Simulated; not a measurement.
**5-layer 1T-MgI2 (AA) in a perpendicular field**

Wanted: the out-of-plane response of the 5-layer 1T-MgI2 (AA). A positive field points along +c.

Main program and level: unnamed code; plane-wave DFT, PBE-D3(BJ), built-in PAW.

## Step 1: The starting structure

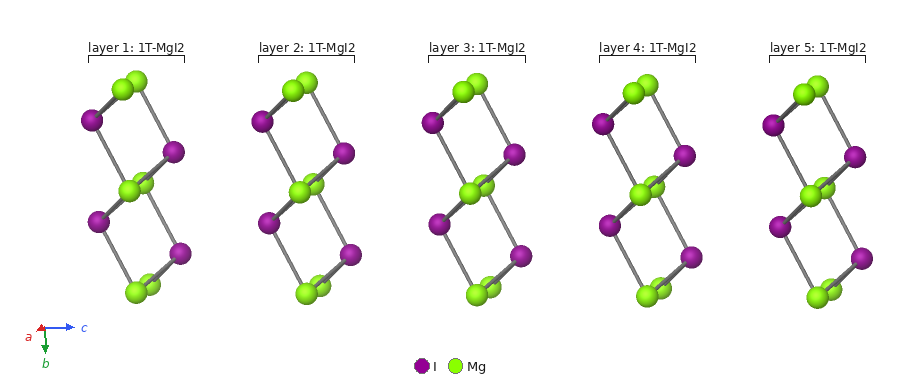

The cell as given, from the side, with the c axis across the page (iodine purple, magnesium green). 1×2×1 cells are drawn. Some periodic images of atoms are drawn too.

The cell holds 15 atoms: 10 I and 5 Mg. Cell: a = 4.200 Å, b = 4.200 Å, c = 83.361 Å, α = 90.0°, β = 90.0°, γ = 120.0°. Regions: layer 1: 1T-MgI2, 3 atoms (2 I and 1 Mg); layer 2: 1T-MgI2, 3 atoms (2 I and 1 Mg); layer 3: 1T-MgI2, 3 atoms (2 I and 1 Mg); layer 4: 1T-MgI2, 3 atoms (2 I and 1 Mg); layer 5: 1T-MgI2, 3 atoms (2 I and 1 Mg). Vacuum lies along c.

## Step 2: Relaxation

The starting cell is a guess, so the in-plane lattice and the atoms are relaxed first, with the slab cut off from its images along the normal.

File input.yaml:

```yaml
crystal:
  lattice:
    - [4.2, 0.0, 0.0]
    - [-2.1, 3.6373066959, 0.0]
    - [0.0, 0.0, 83.360517933]
  atoms:
    - { symbol: I, position: [0.6666666667, 0.3333333333, 0.3430880795] }
    - { symbol: Mg, position: [0.0, 0.0, 0.3586356292] }
    - { symbol: I, position: [0.3333333333, 0.6666666667, 0.3741831788] }
    - { symbol: I, position: [0.6666666667, 0.3333333333, 0.4137702649] }
    - { symbol: Mg, position: [0.0, 0.0, 0.4293178146] }
    - { symbol: I, position: [0.3333333333, 0.6666666667, 0.4448653642] }
    - { symbol: I, position: [0.6666666667, 0.3333333333, 0.4844524503] }
    - { symbol: Mg, position: [0.0, 0.0, 0.5] }
    - { symbol: I, position: [0.3333333333, 0.6666666667, 0.5155475497] }
    - { symbol: I, position: [0.6666666667, 0.3333333333, 0.5551346358] }
    - { symbol: Mg, position: [0.0, 0.0, 0.5706821854] }
    - { symbol: I, position: [0.3333333333, 0.6666666667, 0.5862297351] }
    - { symbol: I, position: [0.6666666667, 0.3333333333, 0.6258168212] }
    - { symbol: Mg, position: [0.0, 0.0, 0.6413643708] }
    - { symbol: I, position: [0.3333333333, 0.6666666667, 0.6569119205] }
  periodic: [true, true, false]
kpoints:
  mp_grid: { grid: [12, 12, 1] }
hamiltonian:
  xc: pbe
  dispersion: d3bj
scf:
  occupations: { method: fermi_dirac, width: 0.05 }
  convergence: { dr2_threshold: 1.0e-09 }
relax:
  f_tol: 0.004
  max_steps: 90
  cell: {}
output:
  write_potential: true
  write_density: true
  volumetric_format: npy
```

Started as:

```
dft run input.yaml --threads 4 --pin off --max-ram 16384MiB --backend cpu --events-out ev --progress --plain --runs-dir out
```

Numbers of over 12 decimals in the logs are rounded to 6 here.

Output:

```text
Warning: relax.cell: scf.convergence.dr2_threshold = 1e-9 eV is looser than the 1.14715466248e-10 eV advised for a relaxation that steers and ends on the stress (1e-10 eV for each atom of the cell: 15, times the square of relax.cell.stress_2d_tol = 0.05 N/m over 36.2 Å (the atoms' height at the walk's start and 5 Å past either face), 1.383e-2 GPa, over a crystal's default 0.05). What an SCF threshold leaves in a stress goes as its square root, and in the free energy as the threshold itself, and one threshold admits the most on a small cell: [figures from the program's tests cut] Set scf.convergence.dr2_threshold to 1.14715466248e-10 eV or tighter. [rest of the remark cut]
Engine: dft, aarch64-unknown-linux-gnu
Pseudopotentials: kind: paw
Pseudopotential: I, paw, valence charge 17, recommended cutoff 420 eV (normal), I.paw
Pseudopotential: Mg, paw, valence charge 10, recommended cutoff 420 eV (normal), Mg.paw
Functional definition: PBE
  parameter kappa = 0.804
  parameter beta = 0.066725
  exchange = pbe_x(kappa = kappa, mu = beta*pi^2/3)
  correlation = pbe_c(beta = beta)
Crystal: 15 atoms, lattice volume = 1273.473 Å³
Basis set: ecut = 420 eV, 24513 PW (Γ), exchange–correlation on 60×60×1152 points (8 copies of the dense FFT grid, shifted against one another)
Bands: 132, of which v1, the nominal top of the filled ones, is band 110 counted from 1 (109 counted from 0)
Symmetry: 12 space group operations
Space group: P-3m1 (ITA 164), of the structure as read, at distance tolerance 1.1e-4 Å
k-points: 19 of 144
Non-local potential: I, projectors of the file, l = 0: 2, l = 1: 2, l = 2: 2, l = 3: 2
Non-local potential: Mg, projectors of the file, l = 0: 3, l = 1: 2, l = 2: 1
PAW form: soft (Blöchl's): semilocal exchange-correlation on the pseudo side does not see the compensation charge
PAW one-centre angular grid: I, 590 points (default); XC on 64 Gauss nodes
PAW one-centre angular grid: Mg, 110 points (default); XC on 64 Gauss nodes
Initial density: superposition of atomic densities (neutral atoms: chi_scale 0, normalization atom), corrected by the library's trained network
Initial wavefunctions: pseudopotential atomic-orbital guess
Functional: x = pbe(κ = 0.804, μ = 0.219515), c = pbe(β = 0.066725)
SCF iter   1: F=—  HF=-84764.521107 eV  |F-HF|=—  |Δ(HF+E_count)|=         —  Δρ=4.32e-4  dr2=4.45e-3  ethr=1.77e-3  ⟨swp⟩=18.7  Hψ=17209  notcnv=0  defer=113
preconditioner: auto → Resta (q_TF=auto, 2.036 Å⁻¹)  ε∞=1.8  [insulator: Δε(μ)=2.683 eV  Ē_g=10.481 eV  σ=0.050 eV  W_gap=1.00  n_scr=228 (ndim 8)  ℏωp=9.3 eV  f_vac=0.645  D(μ)=0.00/eV (n_scr^D=0)  ε∞_Penn≈1.8  vacuum switching on, ρ_ref=8.0e-3 e/Å³]
SCF iter   2: F=—  HF=-84764.508070 eV  |F-HF|=—  |Δ(HF+E_count)|=   1.30e-2  Δρ=2.31e-4  dr2=1.08e-3  ethr=2.02e-6  ⟨swp⟩=4.7  Hψ=6675  notcnv=0  defer=287
SCF iter   3: F=—  HF=-84764.508738 eV  |F-HF|=—  |Δ(HF+E_count)|=   6.69e-4  Δρ=1.12e-4  dr2=2.45e-4  ethr=4.92e-7  ⟨swp⟩=3.4  Hψ=3899  notcnv=0  defer=287
SCF iter   4: F=—  HF=-84764.509048 eV  |F-HF|=—  |Δ(HF+E_count)|=   3.10e-4  Δρ=3.13e-5  dr2=4.26e-5  ethr=1.11e-7  ⟨swp⟩=3.3  Hψ=3840  notcnv=0  defer=287
SCF iter   5: F=—  HF=-84764.509025 eV  |F-HF|=—  |Δ(HF+E_count)|=   2.25e-5  Δρ=1.10e-5  dr2=2.44e-6  ethr=1.94e-8  ⟨swp⟩=2.8  Hψ=3422  notcnv=0  defer=287
SCF iter   6: F=—  HF=-84764.508740 eV  |F-HF|=—  |Δ(HF+E_count)|=   2.85e-4  Δρ=4.24e-6  dr2=4.82e-7  ethr=1.11e-9  ⟨swp⟩=3.1  Hψ=4527  notcnv=0  defer=291
SCF iter   7: F=—  HF=-84764.508741 eV  |F-HF|=—  |Δ(HF+E_count)|=   7.18e-7  Δρ=1.22e-6  dr2=5.49e-8  ethr=2.19e-10  ⟨swp⟩=3.1  Hψ=4073  notcnv=0  defer=291
SCF iter   8: F=—  HF=-84764.508741 eV  |F-HF|=—  |Δ(HF+E_count)|=   6.70e-8  Δρ=6.33e-7  dr2=1.30e-8  ethr=2.49e-11  ⟨swp⟩=3.1  Hψ=4558  notcnv=0  defer=291
SCF iter   9: F=-84764.508741 eV  HF=-84764.508741 eV  |F-HF|=1.91e-8  |Δ(HF+E_count)|=   3.61e-8  Δρ=2.15e-7  dr2=4.84e-10  ethr=1.00e-12  ⟨swp⟩=9.9  Hψ=16995  notcnv=0
SCF 1 converged in 9 iterations: F = -84764.508741 eV  dr2 = 4.84e-10
  greatest PAW one-centre occupation: 1.000 electrons in one spin orbital (limit 2), on the Mg atom at site 10 (counted from 0), in its partial waves of l = 0
relax step   1: F+E_penalty+E_count = -84764.50874097 eV  Δ(F+E_penalty+E_count) = +0.000e0 eV  max|allowed force component| = 2.319e0 eV/Å  Δτ_max = 0.0000 Å  P = +20.559 N/m  Ω = 1273.473 Å³  fix = [c, alpha, beta]  reactions: c +0.000 N/m  (9 SCF iters, accepted)
Crystal: 15 atoms, lattice volume = 1298.463 Å³
Basis set: ecut = 420 eV, 25257 PW (Γ), exchange–correlation on 60×60×1152 points (8 copies of the dense FFT grid, shifted against one another)
Initial density: handed on by an earlier stage of this run
Initial wavefunctions: those handed on with the density
iter 1 solved again at ethr=7.68e-5 eV; its pass at ethr=3.10e-3 eV (dr2=1.69e-1 eV) is discarded
SCF iter   1: F=—  HF=-84767.320706 eV  |F-HF|=—  |Δ(HF+E_count)|=         —  Δρ=3.23e-3  dr2=1.57e-1  ethr=7.68e-5  ⟨swp⟩=7.5  Hψ=16856  notcnv=0  defer=18
preconditioner: auto → Resta (q_TF=auto, 2.030 Å⁻¹)  ε∞=1.8  [insulator: Δε(μ)=2.823 eV  Ē_g=10.210 eV  σ=0.050 eV  W_gap=1.00  n_scr=226 (ndim 8)  ℏωp=9.2 eV  f_vac=0.640  D(μ)=0.00/eV (n_scr^D=0)  ε∞_Penn≈1.8  vacuum switching on, ρ_ref=7.6e-3 e/Å³]
SCF iter   2: F=—  HF=-84767.292680 eV  |F-HF|=—  |Δ(HF+E_count)|=   2.80e-2  Δρ=1.66e-3  dr2=2.18e-2  ethr=7.15e-5  ⟨swp⟩=5.1  Hψ=4508  notcnv=0  defer=118
SCF iter   3: F=—  HF=-84767.292592 eV  |F-HF|=—  |Δ(HF+E_count)|=   8.87e-5  Δρ=5.74e-4  dr2=4.24e-3  ethr=9.90e-6  ⟨swp⟩=3.5  Hψ=5480  notcnv=0  defer=163
SCF iter   4: F=—  HF=-84767.293105 eV  |F-HF|=—  |Δ(HF+E_count)|=   5.13e-4  Δρ=1.23e-4  dr2=6.92e-4  ethr=1.93e-6  ⟨swp⟩=2.8  Hψ=3676  notcnv=0  defer=163
SCF iter   5: F=—  HF=-84767.293077 eV  |F-HF|=—  |Δ(HF+E_count)|=   2.76e-5  Δρ=5.27e-5  dr2=1.11e-4  ethr=3.14e-7  ⟨swp⟩=3.0  Hψ=4064  notcnv=0  defer=163
SCF iter   6: F=—  HF=-84767.293086 eV  |F-HF|=—  |Δ(HF+E_count)|=   8.73e-6  Δρ=2.03e-5  dr2=8.72e-6  ethr=5.04e-8  ⟨swp⟩=2.7  Hψ=3098  notcnv=0  defer=163
SCF iter   7: F=—  HF=-84767.292759 eV  |F-HF|=—  |Δ(HF+E_count)|=   3.26e-4  Δρ=6.79e-6  dr2=2.36e-6  ethr=3.96e-9  ⟨swp⟩=3.0  Hψ=4254  notcnv=0  defer=164
SCF iter   8: F=—  HF=-84767.292760 eV  |F-HF|=—  |Δ(HF+E_count)|=   1.29e-7  Δρ=2.04e-6  dr2=5.00e-8  ethr=1.07e-9  ⟨swp⟩=2.9  Hψ=3155  notcnv=0  defer=171
SCF iter   9: F=—  HF=-84767.292760 eV  |F-HF|=—  |Δ(HF+E_count)|=   7.55e-8  Δρ=8.37e-7  dr2=8.05e-9  ethr=2.27e-11  ⟨swp⟩=3.4  Hψ=4995  notcnv=0  defer=176
[...]
relax step  13: F+E_penalty+E_count = -84768.33936996 eV  Δ(F+E_penalty+E_count) = -4.210e-3 eV  max|allowed force component| = 9.027e-3 eV/Å  Δτ_max = 0.1390 Å  P = +0.068 N/m  Ω = 1228.084 Å³  energy of the carried Pulay correction = +1.631e-3 eV  fix = [c, alpha, beta]  reactions: c +0.000 N/m  (9 SCF iters, accepted)
relax step  14: F+E_penalty+E_count = -84768.33958264 eV  Δ(F+E_penalty+E_count) = -2.127e-4 eV  max|allowed force component| = 1.971e-3 eV/Å  Δτ_max = 0.0292 Å  P = +0.015 N/m  Ω = 1228.588 Å³  energy of the carried Pulay correction = +1.613e-3 eV  fix = [c, alpha, beta]  reactions: c +0.000 N/m  (8 SCF iters, accepted)
relax step  15: F+E_penalty+E_count = -84768.33958702 eV  Δ(F+E_penalty+E_count) = -4.375e-6 eV  max|allowed force component| = 1.242e-3 eV/Å  Δτ_max = 0.0055 Å  P = +0.002 N/m  Ω = 1228.651 Å³  energy of the carried Pulay correction = +1.610e-3 eV  fix = [c, alpha, beta]  reactions: c +0.000 N/m  (7 SCF iters, accepted)
Initial wavefunctions: pseudopotential atomic-orbital guess (no wavefunctions were taken with the density)
iter 1 solved again at ethr=2.22e-6 eV; its pass at ethr=3.10e-3 eV (dr2=4.87e-3 eV) is discarded
SCF iter   1: F=—  HF=-84768.337635 eV  |F-HF|=—  |Δ(HF+E_count)|=         —  Δρ=1.53e-5  dr2=6.29e-7  ethr=2.22e-6  ⟨swp⟩=7.6  Hψ=24028  notcnv=0  defer=6
eigensolver tolerance schedule: the retry pair's looser diagonalisation over-reported the residual by 7743.32 of it (diagonalisation noise at an unbounded share of the residual, at the tolerance the schedule requests for it); recorded, not acted on — ethr = c·dr2/N_el stays at c = 1.0e-1
SCF iter   2: F=—  HF=-84768.337940 eV  |F-HF|=—  |Δ(HF+E_count)|=   3.05e-4  Δρ=6.19e-6  dr2=8.31e-8  ethr=2.86e-10  ⟨swp⟩=5.3  Hψ=7935  notcnv=0  defer=4
SCF iter   3: F=—  HF=-84768.337940 eV  |F-HF|=—  |Δ(HF+E_count)|=   1.52e-7  Δρ=2.02e-6  dr2=1.44e-8  ethr=3.78e-11  ⟨swp⟩=3.0  Hψ=5140  notcnv=0  defer=4
SCF iter   4: F=—  HF=-84768.337940 eV  |F-HF|=—  |Δ(HF+E_count)|=   1.66e-8  Δρ=4.27e-7  dr2=4.97e-9  ethr=6.56e-12  ⟨swp⟩=3.1  Hψ=3883  notcnv=0  defer=4
SCF iter   5: F=-84768.337940 eV  HF=-84768.337940 eV  |F-HF|=5.82e-9  |Δ(HF+E_count)|=   4.83e-9  Δρ=1.00e-7  dr2=4.07e-10  ethr=1.00e-12  ⟨swp⟩=25.7  Hψ=22063  notcnv=0
SCF 16 converged in 5 iterations: F = -84768.337940 eV  dr2 = 4.07e-10
relax step  16: F+E_penalty+E_count = -84768.33794041 eV  Δ(F+E_penalty+E_count) = +1.647e-3 eV  max|allowed force component| = 1.236e-3 eV/Å  Δτ_max = 0.0000 Å  P = +0.004 N/m  Ω = 1228.651 Å³  fix = [c, alpha, beta]  reactions: c +0.000 N/m  stress off target by 3.92e-3 N/m on what of the cell is left free  SCF on the basis re-selected at this cell (its energy is not comparable with the rows above)  (5 SCF iters)
basis re-selected at this cell: Δ(F+E_penalty+E_count) = +1.647e-3 eV, ΔP = +0.002 N/m vs the last step (what re-selecting the basis moved, of the pressure what is left beyond the Pulay correction that the steps carried, after the strain that the cell walked since its last selection, with what the two solves' SCF thresholds leave and, on support functions, any second-order correction that the steps lacked; it is no m [...]
WARN: The output density's exchange-correlation potential varies sharply where the density is thin. Do not read a vacuum level from v_tot or v_xc, or from such a field of the output density. On a cell that repeats whose density bears no net charge and no dipole along the vacuum's axis use v_es (v_loc + v_h of the components); under efield.dipole_correction with no amplitude use v_es + v_field, which holds any externa [...]
SCF converged after 5 iterations
Free energy (F): -84768.337940 eV
Harris-Foulkes:  -84768.337940 eV  (|F-HF|=5.82e-9)
Internal energy: -84768.337940 eV  (E = F + TS)
E sigma→0 (E₀):  -84768.337940 eV
Fermi energy:    -4.507402 eV
--- Per-component energies (eV) ---
  E_band       = -8083.940060
  E_kinetic    = 2271.133970
  E_local      = -2862655.884034  (includes V_loc(G=0)·N_el)
  E_nonlocal   = -428.113845
  E_hartree    = 1429261.117028
  E_xc         = -1426.961002
  E_vxc        = -1474.976468  (∫ρ·V_xc dr)
  E_paw        = -49631.265758  (= ΣΔE_a)
  E_vpaw       = -4318.361950  (= ΣTr[D̂ρ^β])
  E_aug_tail   = -0.000166  (compensation charges beyond the density's cutoff)
  E_ewald      = 1397846.113489
  E_disp       = -4.477621  (pairwise vdW)
  E_smearing   = -0.000000  (= −TS)
  E_closure    = -0.000000  (closes the sum)
  Σ components = -84768.337940   (vs F -84768.337940, Δ=0.00e0)
--- Forces (eV/Å), atoms counted from 1 ---
  atom   1  I     -0.00000000     0.00000000     0.00065588
  atom   2  Mg    -0.00000000    -0.00000000     0.00024545
  atom   3  I      0.00000000    -0.00000000    -0.00123592
  atom   4  I     -0.00000000     0.00000000     0.00117165
  atom   5  Mg     0.00000000     0.00000000    -0.00006618
  atom   6  I      0.00000000    -0.00000000    -0.00052422
  atom   7  I     -0.00000000     0.00000000     0.00074265
  atom   8  Mg     0.00000000     0.00000000     0.00000000
  atom   9  I      0.00000000    -0.00000000    -0.00074265
  atom  10  I     -0.00000000     0.00000000     0.00052422
  atom  11  Mg    -0.00000000    -0.00000000     0.00006618
  atom  12  I      0.00000000    -0.00000000    -0.00117165
  atom  13  I      0.00000000     0.00000000     0.00123592
  atom  14  Mg     0.00000000     0.00000000    -0.00024545
  atom  15  I      0.00000000    -0.00000000    -0.00065588
  max |Σ_I F_I| component: 4.70e-18 eV/Å
--- 2D stress c σ (N/m, compression-positive) ---
        0.003925       0.000000       0.000000
       -0.000000       0.003925      -0.000000
        0.000000      -0.000000       0.000000
  P = ½ c Tr σ = 0.0039 N/m
--- Band table (eV; the first three rows and the last of 19) ---
  k-point 0: bands = [... 106 lower, -6.3286, -6.3286, -6.3183, -6.3183, -2.4618, -2.3060, -2.0626, -1.7996 (-1.7997°), ... 18 higher]
  k-point 1: bands = [... 106 lower, -6.3685, -6.3568, -6.3409, -6.3267, -2.1499, -2.0269, -1.8277 (-1.8277°), -1.6103 (-1.6103°), ... 18 higher]
  k-point 2: bands = [... 106 lower, -6.4447, -6.4258, -6.4071, -6.3853, -1.6644 (-1.6644°), -1.6282 (-1.6282°), -1.5660 (-1.5659°), -1.4869 (-1.4869°), ... 18 higher]
  k-point 18: bands = [... 106 lower, -6.9996, -6.9996, -6.8792, -6.8792, -2.3572, -2.1988, -1.9693, -1.7171, ... 18 higher]
  ° read free of the cell's end (the report's vacuum.weakly_bound_levels)
  °? not known for the slab's own: over its row's bound_up_to_ev there, or no deeper under its free states than its continued_xc_part_ev in size
--- Relaxed structure (15 steps of the walk, 15 accepted, 1 SCFs on fresh bases) ---
  F+E_penalty+E_count = -84768.33794041 eV   max|allowed force component| = 1.236e-3 eV/Å   (the final SCF, on the basis selected at the relaxed cell)
  cell:  # Å, volume = 1228.6508 Å³
    - [4.125425, 0.0, 0]
    - [-2.062713, 3.572723, 0]
    - [0, 0, 83.360517933]
  atoms:
    - { symbol: I, position: [0.666667, 0.333333, 0.315794] }
    - { symbol: Mg, position: [-3.3282157152455435e-17, 0, 0.335980] }
    - { symbol: I, position: [0.333333, 0.666667, 0.356121] }
    - { symbol: I, position: [0.666667, 0.333333, 0.397912] }
    - { symbol: Mg, position: [-1.6578894386611784e-17, 0, 0.418032] }
    - { symbol: I, position: [0.333333, 0.666667, 0.438151] }
    - { symbol: I, position: [0.666667, 0.333333, 0.479882] }
    - { symbol: Mg, position: [0, 0, 0.5] }
    - { symbol: I, position: [0.333333, 0.666667, 0.520118] }
    - { symbol: I, position: [0.666667, 0.333333, 0.561849] }
    - { symbol: Mg, position: [1.6578894386611784e-17, 0, 0.581968] }
    - { symbol: I, position: [0.333333, 0.666667, 0.602088] }
    - { symbol: I, position: [0.666667, 0.333333, 0.643879] }
    - { symbol: Mg, position: [3.3282157152455435e-17, 0, 0.664020] }
    - { symbol: I, position: [0.333333, 0.666667, 0.684206] }
```

Wall time 19 min (4 threads of Arm Neoverse V1, shared host); peak memory 4.5 GiB; 67 min of CPU time.

The steps of the relaxation:

| step | energy less that of the first step (eV) | largest force component (eV/Å) | volume (Å³) |
| --- | --- | --- | --- |
| 1 | 0.0000 | 2.3188 | 1273.47 |
| 2 | -2.7840 | 0.8187 | 1298.46 |
| 3 | -3.0916 | 0.3701 | 1299.31 |
| 4 | -3.2564 | 0.2732 | 1290.88 |
| 5 | -3.3848 | 0.1375 | 1280.83 |
| 6 | -3.5001 | 0.0971 | 1270.53 |
| 7 | -3.5939 | 0.0761 | 1260.36 |
| 8 | -3.6803 | 0.1230 | 1247.82 |
| 9 | -3.7285 | 0.1098 | 1251.04 |
| 10 | -3.7736 | 0.0846 | 1234.56 |
| 11 | -3.8098 | 0.0560 | 1236.83 |
| 12 | -3.8264 | 0.0152 | 1229.68 |
| 13 | -3.8306 | 0.0090 | 1228.08 |
| 14 | -3.8308 | 0.0020 | 1228.59 |
| 15 | -3.8308 | 0.0012 | 1228.65 |
| 16* | -3.8292 | 0.0012 | 1228.65 |

Relaxation steps marked * repeat the geometry before them on a plane-wave basis chosen anew for their cell, so energy and pressure can jump there.

The run keeps the 12 symmetry operations that it works with, so distortions that break them were not tested.

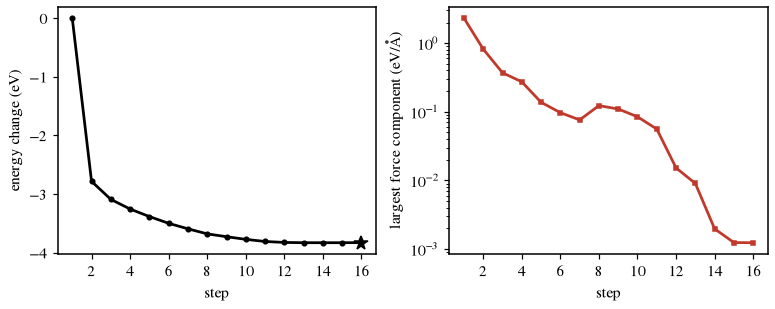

Energy and largest force along the relaxation. Stars mark steps on a basis chosen anew.

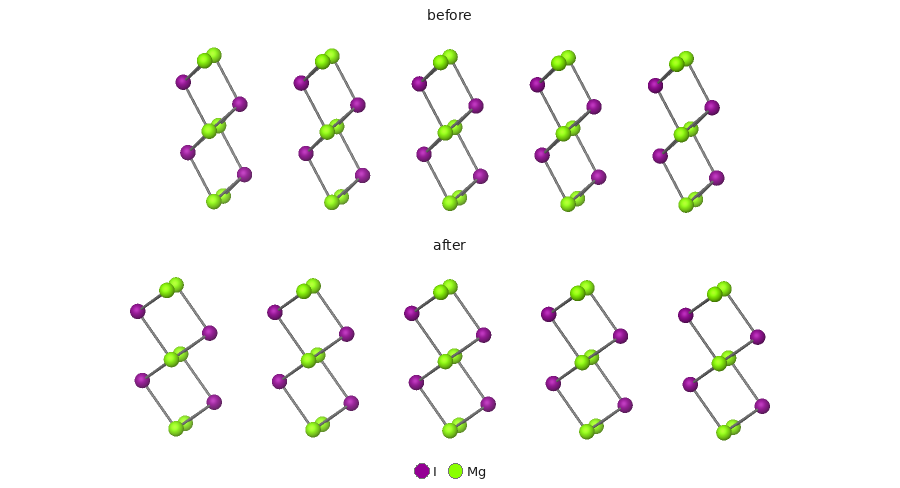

Before and after, at one scale.

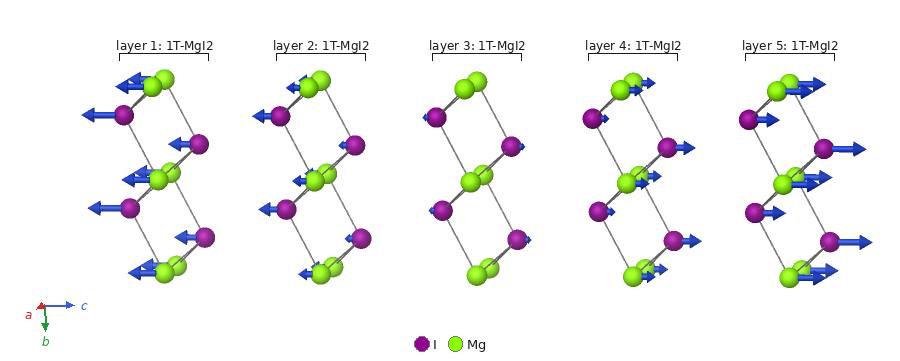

Displacements in the relaxation, scaled, measured against the changing cell; the longest in the cell stands for 2.28 Å. 1×2×1 cells are drawn. Some periodic images of atoms are drawn too.

| cell as run | before | after | change |
| --- | --- | --- | --- |
| a (Å) | 4.200 | 4.125 | -1.8 % |
| b (Å) | 4.200 | 4.125 | -1.8 % |

The atoms that moved most (Å, along periodic axes as changes of fractional coordinates times the final cell, across vacuum about the mean position):

| atom | dx | dy | dz | length |
| --- | --- | --- | --- | --- |
| I15 | 0.000 | 0.000 | 2.275 | 2.275 |
| I1 | 0.000 | 0.000 | -2.275 | 2.275 |
| Mg2 | 0.000 | 0.000 | -1.889 | 1.889 |
| Mg14 | 0.000 | 0.000 | 1.889 | 1.889 |
| I13 | 0.000 | 0.000 | 1.506 | 1.506 |
| I3 | 0.000 | 0.000 | -1.506 | 1.506 |
| I12 | 0.000 | 0.000 | 1.322 | 1.322 |
| I4 | 0.000 | 0.000 | -1.322 | 1.322 |

This step gave:

```yaml
gap_on_the_k_mesh: 3.577 eV
```

The lattice constant a goes from 4.200 to 4.125 Å.

[end of part 1 of 3]

[Logs are printed without paths, hosts, clocks, repeated set-up lines and the standing remarks that a program may print on its own settings, such as how far it seeks lower states.]

[Hosts, paths, dates, database ids (printed as entryN), source tags and the programs' standing remarks are cut or masked in the printed files.]

[Maps of the electrostatic potential energy from the program leave out the sawtooth potential of an applied field or a dipole correction, so their vacuum need not be flat; planar profiles and work functions include it.]
